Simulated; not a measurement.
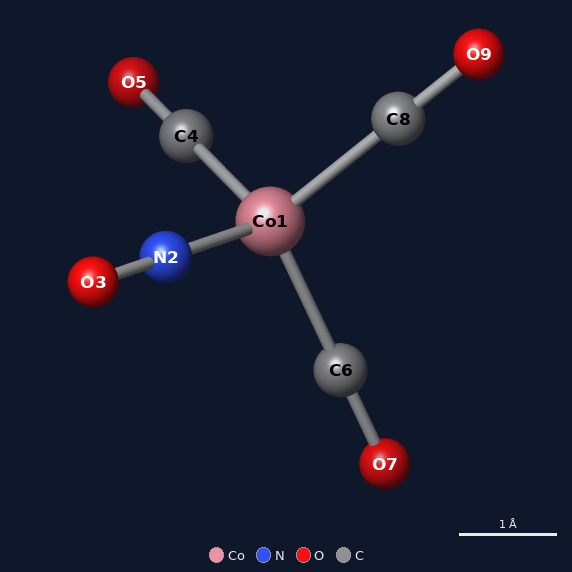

Simulated data, not a measurement (program: the program).

Numbered structure. Charge 0, singlet. Geometry: a fixed input geometry, not necessarily a minimum.

Which atoms are bonded, and how long are the bonds?

| bond | length (Å) |
| --- | --- |
| Co1–N2 | 1.670 |
| Co1–C4 | 1.830 |
| Co1–C6 | 1.830 |
| Co1–C8 | 1.830 |
| N2–O3 | 1.160 |
| C4–O5 | 1.150 |
| C6–O7 | 1.150 |
| C8–O9 | 1.150 |
